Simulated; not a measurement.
# Simulated STM of Ag(310), part 2 of 3

Wanted: filled- and empty-state images of Ag(310).

Plane-wave DFT, PBE-D3(BJ), built-in PAW (the session's first sound run).

So far, work function, upper face (eV): step 2 (relaxing the slab) 4.20.

## 3. Images and spectra

This step: plane-wave DFT, PBE-D3(BJ), built-in PAW; Tersoff-Hamann images.

In the Tersoff-Hamann model the current follows the density of the states between the Fermi level and the bias, at the tip's place. That density is a faint tail, so the mesh is dense, empty bands are added and converged tightly, and narrow windows give the spectrum.

input.yaml

```yaml
crystal:
  lattice:
    - [4.09, 0.0, 0.0]
    - [0.0, 6.46685782, 0.0]
    - [0.0, 0.0, 25.4069151596]
  atoms:
    - { symbol: Ag, position: [0.5, 0.9, 0.3345545867] }
    - { symbol: Ag, position: [0.0, 0.2, 0.3600077272] }
    - { symbol: Ag, position: [0.5, 0.5, 0.3854608677] }
    - { symbol: Ag, position: [0.0, 0.8, 0.4109140082] }
    - { symbol: Ag, position: [0.5, 0.1009895175, 0.4357177281] }
    - { symbol: Ag, position: [0.0, 0.4010891289, 0.4615919619] }
    - { symbol: Ag, position: [0.5, 0.7023968896, 0.4878749304] }
    - { symbol: Ag, position: [0.0, -0.0015118522, 0.5130824254] }
    - { symbol: Ag, position: [0.5, 0.2960738873, 0.5376329676] }
    - { symbol: Ag, position: [0.0, 0.5958437164, 0.5628844825] }
    - { symbol: Ag, position: [0.5, 0.9054682188, 0.591226238] }
    - { symbol: Ag, position: [0.0, 0.1993074931, 0.6162003593] }
    - { symbol: Ag, position: [0.5, 0.494431594, 0.6385127981] }
    - { symbol: Ag, position: [0.0, 0.7911964958, 0.6616540417] }
kpoints:
  mp_grid: { grid: [14, 10, 1] }
hamiltonian:
  xc: pbe
  dispersion: d3bj
scf:
  occupations: { method: fermi_dirac, width: 0.05 }
  convergence: { dr2_threshold: 1.0e-09 }
  n_extra_bands: 28
efield:
  axis: 3
  dipole_correction: true
  ramp_position: 0.97
  ramp_width: 0.06
output:
  band_densities:
    - { e_range: [-0.05, 0] }
    - { e_range: [-0.4, 0] }
    - { e_range: [-1.2, 0] }
    - { e_range: [0, 0.05] }
    - { e_range: [0, 0.4] }
    - { e_range: [0, 1.2] }
    - { e_range: [-2.0, -1.8] }
    - { e_range: [-1.8, -1.6] }
    - { e_range: [-1.6, -1.4] }
    - { e_range: [-1.4, -1.2] }
    - { e_range: [-1.2, -1.0] }
    - { e_range: [-1.0, -0.8] }
    - { e_range: [-0.8, -0.6] }
    - { e_range: [-0.6, -0.4] }
    - { e_range: [-0.4, -0.2] }
    - { e_range: [-0.2, 0.0] }
    - { e_range: [0.0, 0.2] }
    - { e_range: [0.2, 0.4] }
    - { e_range: [0.4, 0.6] }
    - { e_range: [0.6, 0.8] }
    - { e_range: [0.8, 1.0] }
    - { e_range: [1.0, 1.2] }
    - { e_range: [1.2, 1.4] }
    - { e_range: [1.4, 1.6] }
    - { e_range: [1.6, 1.8] }
    - { e_range: [1.8, 2.0] }
  band_residual_tolerance: 0.0001
  dos: { projected: true, e_range: [-5, 4] }
  write_potential: true
  write_density: true
  volumetric_format: npy
```

Run with:

```sh
dft run input.yaml --threads 4 --pin off --max-ram 12288MiB --backend cpu --events-out ev --progress --plain --runs-dir out
```

Numbers of over 12 decimals in the logs are rounded to 6 here.

What it wrote:

```text
[...]
Crystal: 14 atoms, lattice volume = 671.999 Å³
Basis set: ecut = 420 eV, 13113 PW (Γ)
Bands: 161, of which v1, the nominal top of the filled ones, is band 133 counted from 1 (132 counted from 0)
Symmetry: 2 space group operations
[...]
k-points: 48 of 140 (time reversal used)
[...]
SCF iter   1: F=—  HF=-106270.733857 eV  |F-HF|=—  |Δ(HF+E_count)|=         —  Δρ=9.41e-4  dr2=3.37e-2  ethr=1.77e-3  p=-0.008 e·Å  D=-2.04e-3 V/Å  ΔV_dip=0.05 eV  dr2_dipole=1.25e-4  V_vac-E_F(+/−)=4.10/4.05 eV  ⟨swp⟩=6.4  Hψ=30502  notcnv=0  defer=565
[...]
SCF iter   9: F=-106270.746802 eV  HF=-106270.746802 eV  |F-HF|=1.35e-9  |Δ(HF+E_count)|=   1.21e-9  Δρ=3.41e-7  dr2=6.44e-10  ethr=1.00e-12  p=-0.006 e·Å  D=-1.66e-3 V/Å  ΔV_dip=0.04 eV  dr2_dipole=3.11e-12  V_vac-E_F(+/−)=4.20/4.16 eV  ⟨swp⟩=20.5  Hψ=36677  notcnv=0
SCF 1 converged in 9 iterations: F = -106270.746802 eV  dr2 = 6.44e-10
[...]
WARN: The output density's exchange-correlation potential varies sharply where the density is thin. Do not read a vacuum level from v_tot or v_xc, or from such a field of the output density. On a cell that repeats whose density bears no net charge and no dipole along the vacuum's axis use v_es (v_loc + v_h of the components); under efield.dipole_correction with no amplitude use v_es + v_field, which holds any externa [...]
SCF converged after 9 iterations
Free energy (F): -106270.746802 eV
[...]
Internal energy: -106270.714717 eV  (E = F + TS)
E sigma→0 (E₀):  -106270.730760 eV
Entropy (-TS):   -0.032085 eV (-2.292 meV/atom)
Fermi energy:    3.486707 eV
Dipole field:    D = -0.001654 V/Å  (p = -0.006143 e·Å, saw-weighted, corrected)
Work function:   Φ+ = 4.2024 eV   Φ− = 4.1604 eV
[...]
--- Band table (eV; the first three rows and the last of 48) ---
  k-point 0: bands = [... 129 lower, 1.7729, 1.7753, 2.4141, 3.0070, 3.0620, 4.3026, 4.7538, 4.9635, ... 24 higher]
  k-point 1: bands = [... 129 lower, 1.1500, 2.1823, 2.5105, 2.6662, 3.7728, 3.9366, 4.6052, 5.5519, ... 24 higher]
  k-point 2: bands = [... 129 lower, 0.9156, 1.6565, 2.6141, 3.3230, 3.4587, 4.5199, 4.7485, 5.3371, ... 24 higher]
  k-point 47: bands = [... 129 lower, 1.6062, 2.2629, 2.2817, 2.4818, 2.4955, 3.6069, 3.6194, 4.3580, ... 24 higher]
--- Band densities, each state counted as filled ---
  window                                       electrons  max residual (eV)  cut levels
  e_range: [-0.05, 0]                           0.200000             1.3e-6           0
  e_range: [-0.4, 0]                            1.814286             1.4e-6           0
  e_range: [-1.2, 0]                            4.600000             1.6e-6           0
  e_range: [0, 0.05]                            0.114286             5.7e-6           0
  e_range: [0, 0.4]                             1.614286             2.8e-5           0
  e_range: [0, 1.2]                             5.028571             5.0e-5           0
  e_range: [-2, -1.8]                           0.871429             1.5e-6           0
  e_range: [-1.8, -1.6]                         0.528571             1.5e-6           0
  e_range: [-1.6, -1.4]                         0.742857             1.5e-6           0
  e_range: [-1.4, -1.2]                         0.571429             1.5e-6           0
  e_range: [-1.2, -1]                           0.742857             1.5e-6           0
  e_range: [-1, -0.8]                           0.842857             1.6e-6           0
  e_range: [-0.8, -0.6]                         0.657143             1.3e-6           0
  e_range: [-0.6, -0.4]                         0.542857             1.4e-6           0
  e_range: [-0.4, -0.2]                         1.114286             1.4e-6           0
  e_range: [-0.2, 0]                            0.700000             1.3e-6           0
  e_range: [0, 0.2]                             0.800000             2.5e-5           0
  e_range: [0.2, 0.4]                           0.814286             2.8e-5           0
  e_range: [0.4, 0.6]                           0.771429             2.4e-5           0
  e_range: [0.6, 0.8]                           0.657143             5.0e-5           0
  e_range: [0.8, 1]                             0.900000             4.0e-5           0
  e_range: [1, 1.2]                             1.085714             4.8e-5           0
  e_range: [1.2, 1.4]                           0.928571             4.2e-5           0
  e_range: [1.4, 1.6]                           0.871429             3.2e-5           0
  e_range: [1.6, 1.8]                           0.900000             3.3e-5           0
  e_range: [1.8, 2]                             0.900000             3.0e-5           0
```

Wall time 8 min (4 threads of Arm Neoverse N1, shared host); peak memory 5.9 GiB.

The column dr2 measures how far the density is from self-consistency, as an energy; F and HF (Harris–Foulkes) agree once it is small.

Numbers from this step:

| Quantity | Value |
| --- | --- |
| energy at zero smearing | -106270.7308 eV |
| work function, upper face | 4.202 eV |
| work function, lower face | 4.160 eV |
| dipole along the normal | -0.006143 e·Å |
| decay constant at -0.05 V | 1.115 Å⁻¹ |
| decay constant at -0.4 V | 1.113 Å⁻¹ |
| decay constant at -1.2 V | 1.131 Å⁻¹ |
| decay constant at +0.05 V | 1.083 Å⁻¹ |
| decay constant at +0.4 V | 1.110 Å⁻¹ |
| decay constant at +1.2 V | 0.9815 Å⁻¹ |
| step between the vacuum levels | 0.04203 eV |

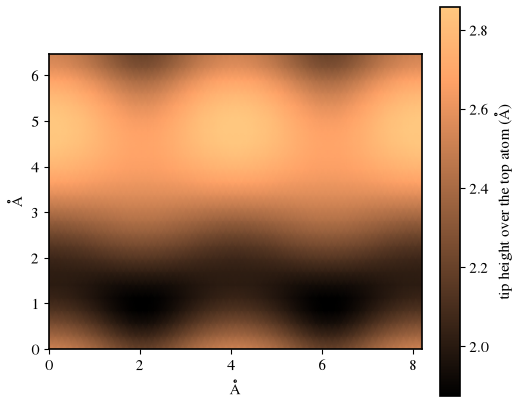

Tip height over the top atom over a1 and a2. Constant current at the density 8.631e-04 e/Å^3, sample bias +1.2 V. The cell is repeated, with its origin at the lower left corner.

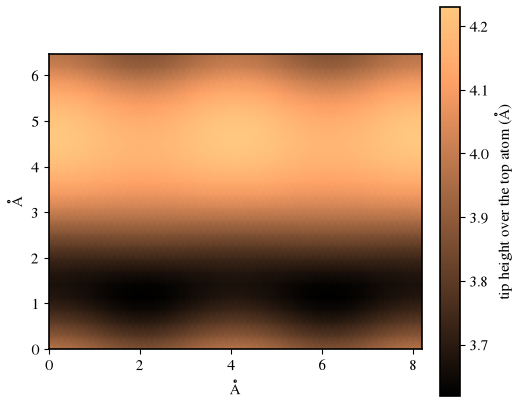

Tip height over the top atom over a1 and a2. Constant current at the density 4.812e-05 e/Å^3, sample bias +1.2 V. The cell is repeated, with its origin at the lower left corner.

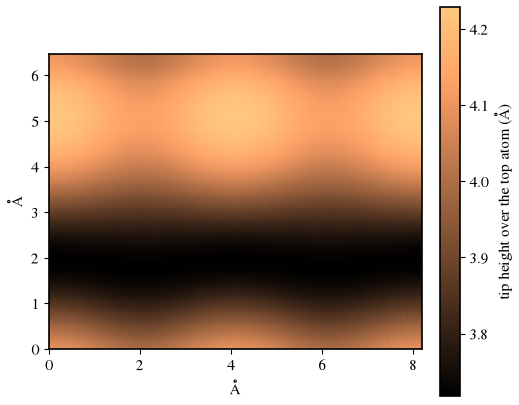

Tip height over the top atom over a1 and a2. Constant current at the density 9.033e-06 e/Å^3, sample bias -0.4 V. The cell is repeated, with its origin at the lower left corner.

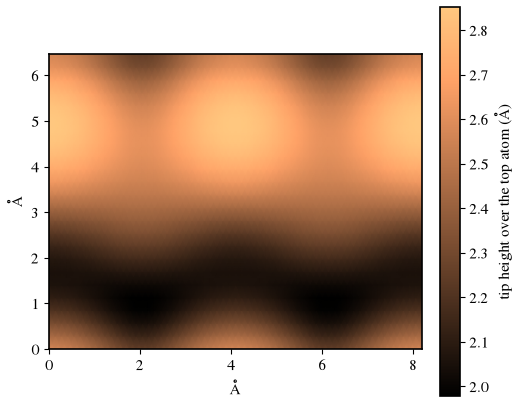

Tip height over the top atom over a1 and a2. Constant current at the density 4.811e-04 e/Å^3, sample bias -1.2 V. The cell is repeated, with its origin at the lower left corner.

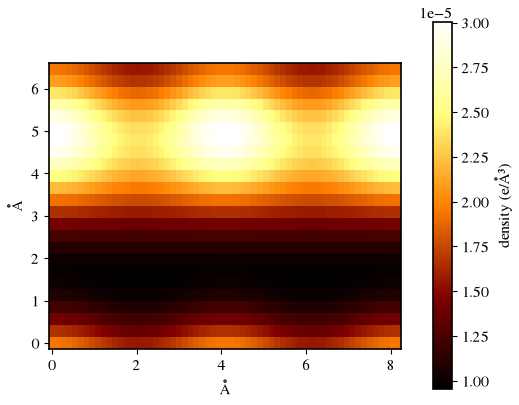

Density over a1 and a2. Constant height 4 Å over the top atom, sample bias -1.2 V. The cell is repeated, with its origin at the lower left corner.

Table of local density of states 4 A over the top atom by energy, zero at the Fermi level; values in e/(Å³ eV):

| energy (eV) | mean over the cell | over Ag (atom 14) |
| --- | --- | --- |
| -1.90 | 3.5e-6 | 6.7e-6 |
| -1.70 | 2.0e-6 | 3.8e-6 |
| -1.50 | 3.5e-6 | 6.3e-6 |
| -1.30 | 3.7e-6 | 7.3e-6 |
| -1.10 | 6.5e-6 | 1.3e-5 |
| -0.90 | 1.6e-5 | 2.7e-5 |
| -0.70 | 9.9e-6 | 1.5e-5 |
| -0.50 | 1.1e-5 | 1.7e-5 |
| -0.30 | 2.5e-5 | 4.1e-5 |
| -0.10 | 2.0e-5 | 3.7e-5 |
| -0.03 | 2.1e-5 | 3.1e-5 |
| 0.03 | 2.4e-5 | 4.2e-5 |
| 0.10 | 1.7e-5 | 3.2e-5 |
| 0.30 | 1.8e-5 | 3.2e-5 |
| 0.50 | 2.5e-5 | 4.7e-5 |
| 0.70 | 2.3e-5 | 3.4e-5 |
| 0.90 | 4.7e-5 | 7.1e-5 |
| 1.10 | 1.1e-4 | 1.6e-4 |
| 1.30 | 1.1e-4 | 1.6e-4 |
| 1.50 | 1.4e-4 | 1.8e-4 |
| 1.70 | 1.4e-4 | 2.1e-4 |
| 1.90 | 1.2e-4 | 2.0e-4 |

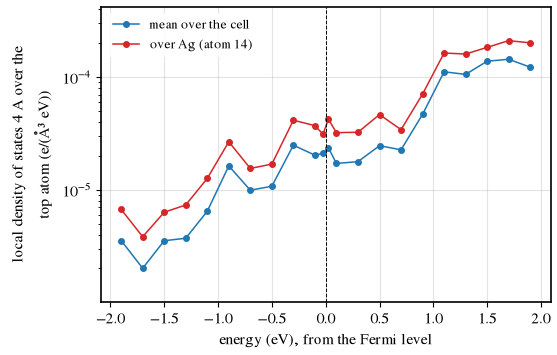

Local density of states 4 A over the top atom, plotted against energy.

States from -0.4 to 0 eV. The planar mean of the window's density by height over the top atom:

| height over the top atom (Å) | planar mean of the window's density (e/Å³) |
| --- | --- |
| 1.50 | 0.00161 |
| 1.75 | 0.00102 |
| 2.00 | 6.3e-4 |
| 2.25 | 3.8e-4 |
| 2.50 | 2.3e-4 |
| 2.75 | 1.4e-4 |
| 3.00 | 8.1e-5 |
| 3.25 | 4.7e-5 |
| 3.50 | 2.7e-5 |
| 3.75 | 1.6e-5 |
| 4.00 | 9.0e-6 |
| 4.25 | 5.2e-6 |
| 4.50 | 2.9e-6 |
| 4.75 | 1.7e-6 |
| 5.00 | 9.4e-7 |
| 5.25 | 5.3e-7 |
| 5.50 | 3.0e-7 |
| 5.75 | 1.7e-7 |
| 6.00 | 9.5e-8 |
| 6.25 | 5.4e-8 |
| 6.50 | 3.0e-8 |
| 6.75 | 1.7e-8 |
| 7.00 | 9.2e-9 |

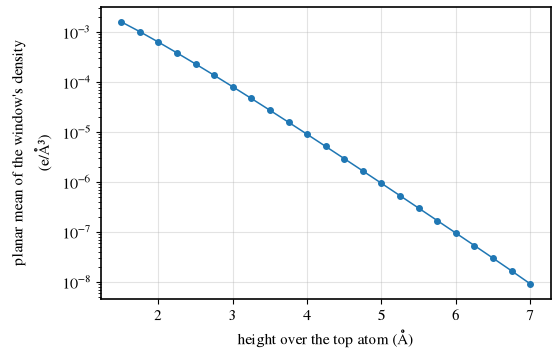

Planar mean of the window's density against height over the top atom.

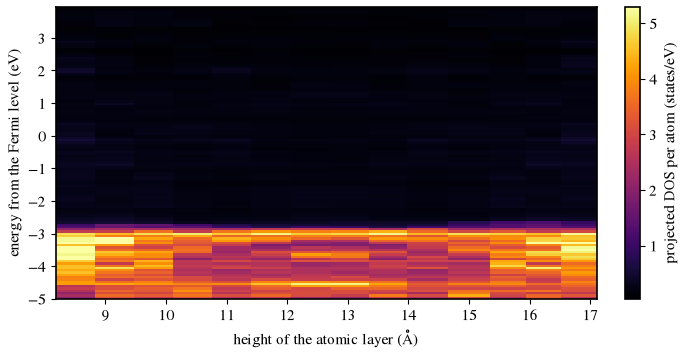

Projected DOS per atom over height of the atomic layer and energy from the Fermi level. Layers: Ag Ag Ag Ag Ag Ag Ag Ag Ag Ag Ag Ag Ag Ag from below.

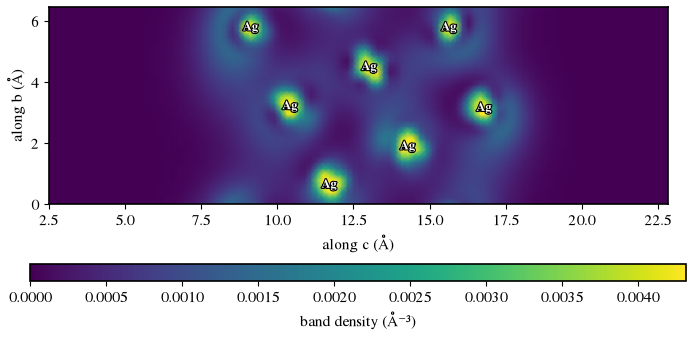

Band density in the cb plane at fractional x = 0.000, with atoms of Ag within 0.2 Å of it. The map starts off the cell's origin, so that atoms lie inside it. The far vacuum is left out of the map.

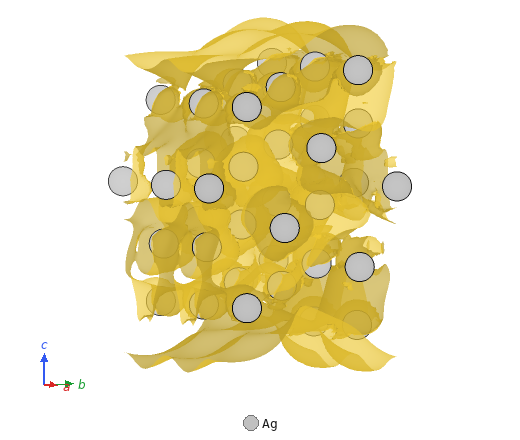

Surface of band density = 5.6e-4 Å⁻³, which holds about 70 % of the integral of its size. 2×1×1 cells are drawn.

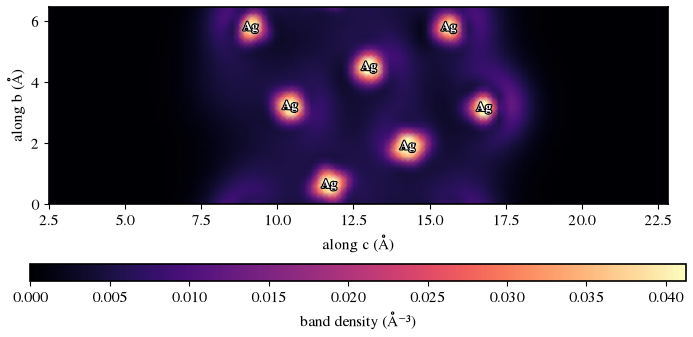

Band density in the cb plane at fractional x = 0.000, with atoms of Ag within 0.2 Å of it. The map starts off the cell's origin, so that atoms lie inside it. The far vacuum is left out of the map.

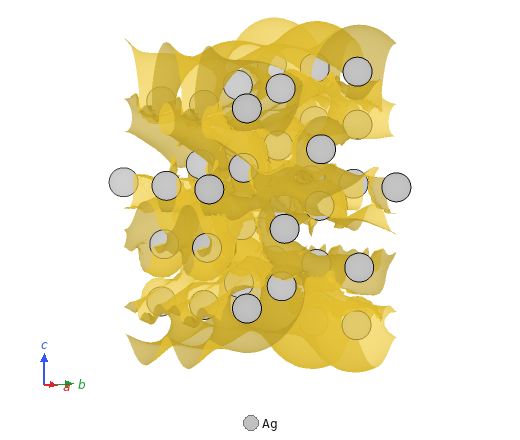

Surface of band density = 0.0051 Å⁻³, which holds about 70 % of the integral of its size. 2×1×1 cells are drawn.

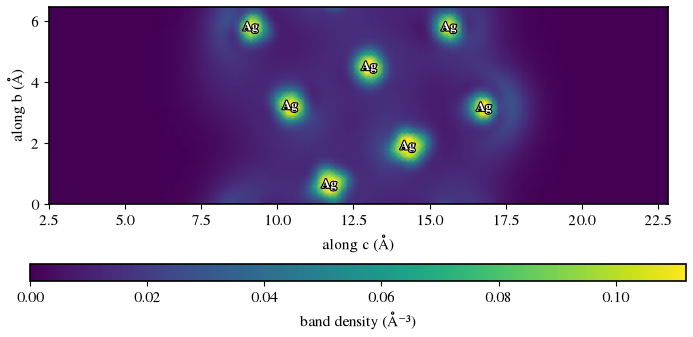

Band density in the cb plane at fractional x = 0.000, with atoms of Ag within 0.2 Å of it. The map starts off the cell's origin, so that atoms lie inside it. The far vacuum is left out of the map.

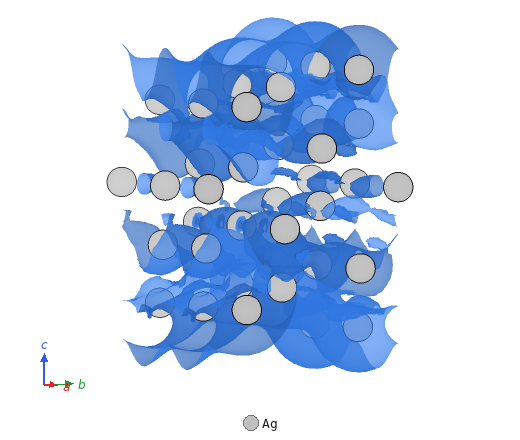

Surface of band density = 0.013 Å⁻³, which holds about 70 % of the integral of its size. 2×1×1 cells are drawn.

By hand: a state at energy E under a flat barrier decays with κ = 0.512 √(barrier in eV) Å⁻¹. For the window at +0.05 V the mean barrier is 4.20 − (+0.03) = 4.18 eV, so κ = 1.05 Å⁻¹ for states at the zone centre; the fit gives 1.08 Å⁻¹. It is larger, as for states with momentum along the surface, which decay faster.

Over the biases and setpoints the corrugation runs from 0.52 to 1.1 Å.

## 4. Another functional: hamiltonian.xc = "lda"

This step: plane-wave DFT, LDA, built-in PAW; Tersoff-Hamann images, but for the change named below.

The geometry is kept and the functional is LDA; other changes against the main runs: but for the change named below files and no dispersion term, which doesn't act on the electrons.

input.yaml, the sections that differ from step 3:

```yaml
hamiltonian:
  xc: lda
output:
  band_densities: [{ e_range: [-0.4, 0] }, { e_range: [0, 0.4] }]
  write_potential: true
  write_density: true
  volumetric_format: npy
# crystal, kpoints, scf, efield: as in step 3
```

What it wrote:

```text
[...]
Crystal: 14 atoms, lattice volume = 671.999 Å³
Basis set: ecut = 420 eV, 13113 PW (Γ)
Bands: 161, of which v1, the nominal top of the filled ones, is band 133 counted from 1 (132 counted from 0)
Symmetry: 2 space group operations
[...]
k-points: 48 of 140 (time reversal used)
[...]
SCF iter   1: F=—  HF=-104409.089887 eV  |F-HF|=—  |Δ(HF+E_count)|=         —  Δρ=7.94e-3  dr2=4.02e-1  ethr=1.77e-3  p=-0.008 e·Å  D=-2.04e-3 V/Å  ΔV_dip=0.05 eV  dr2_dipole=1.30e-4  V_vac-E_F(+/−)=4.50/4.44 eV  ⟨swp⟩=6.5  Hψ=30972  notcnv=0  defer=569
[...]
SCF iter  10: F=-104408.989026 eV  HF=-104408.989026 eV  |F-HF|=1.27e-9  |Δ(HF+E_count)|=  7.28e-11  Δρ=1.90e-7  dr2=2.72e-10  ethr=1.00e-12  p=-0.006 e·Å  D=-1.75e-3 V/Å  ΔV_dip=0.04 eV  dr2_dipole=1.16e-15  V_vac-E_F(+/−)=4.61/4.57 eV  ⟨swp⟩=16.7  Hψ=33914  notcnv=0
SCF 1 converged in 10 iterations: F = -104408.989026 eV  dr2 = 2.72e-10
[...]
SCF converged after 10 iterations
Free energy (F): -104408.989026 eV
[...]
Internal energy: -104408.956538 eV  (E = F + TS)
E sigma→0 (E₀):  -104408.972782 eV
Entropy (-TS):   -0.032488 eV (-2.321 meV/atom)
Fermi energy:    3.061090 eV
Dipole field:    D = -0.001747 V/Å  (p = -0.006489 e·Å, saw-weighted, corrected)
Work function:   Φ+ = 4.6125 eV   Φ− = 4.5681 eV
[...]
--- Band table (eV; the first three rows and the last of 48) ---
  k-point 0: bands = [... 129 lower, 1.3526, 1.3562, 1.9952, 2.5796, 2.6383, 3.8864, 4.3204, 4.5473, ... 24 higher]
  k-point 1: bands = [... 129 lower, 0.7507, 1.7669, 2.0824, 2.2438, 3.3380, 3.5080, 4.2030, 5.1170, ... 24 higher]
  k-point 2: bands = [... 129 lower, 0.5328, 1.2543, 2.1957, 2.8929, 3.0212, 4.0944, 4.3318, 4.9114, ... 24 higher]
  k-point 47: bands = [... 129 lower, 1.2154, 1.8499, 1.8688, 2.0631, 2.0776, 3.1795, 3.1927, 3.9251, ... 24 higher]
--- Band densities, each state counted as filled ---
  window                                       electrons  max residual (eV)  cut levels
  e_range: [-0.4, 0]                            1.814286             3.1e-6           0
  e_range: [0, 0.4]                             1.614286             2.2e-5           0
```

Elapsed: 8.2 min, on 4 threads; peak memory 5.8 GiB.

Numbers from this step:

```yaml
energy_at_zero_smearing: -104408.9728 eV
work_function_upper_face: 4.612 eV
work_function_lower_face: 4.568 eV
dipole_along_the_normal: -0.006489 e·Å
decay_constant_at_minus_0p4_v: 1.173 Å⁻¹
decay_constant_at_plus_0p4_v: 1.171 Å⁻¹
step_between_the_vacuum_levels: 0.04439 eV
```

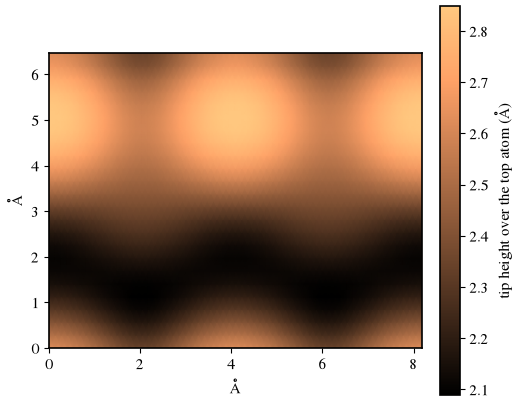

Tip height over the top atom over a1 and a2. Constant current at the density 2.062e-04 e/Å^3, sample bias -0.4 V. The cell is repeated, with its origin at the lower left corner.

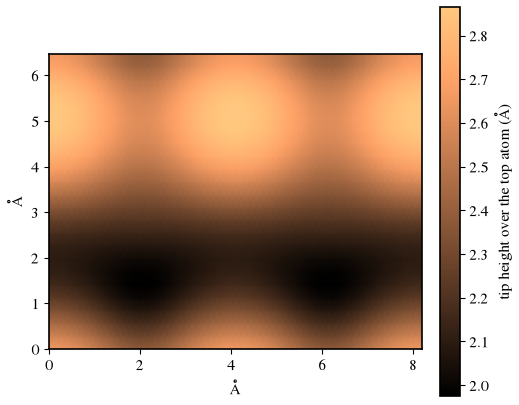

Tip height over the top atom over a1 and a2. Constant current at the density 1.597e-04 e/Å^3, sample bias +0.4 V. The cell is repeated, with its origin at the lower left corner.

The work function comes to 4.61 eV, +0.41 eV from the first level.

(Continued in part 3 of 3.)

[Logs are printed without paths, hosts, clocks, repeated set-up lines and the standing remarks that a program may print on its own settings, such as how far it seeks lower states.]

[Hosts, paths, dates, database ids (printed as entryN), source tags and the programs' standing remarks are cut or masked in the printed files.]
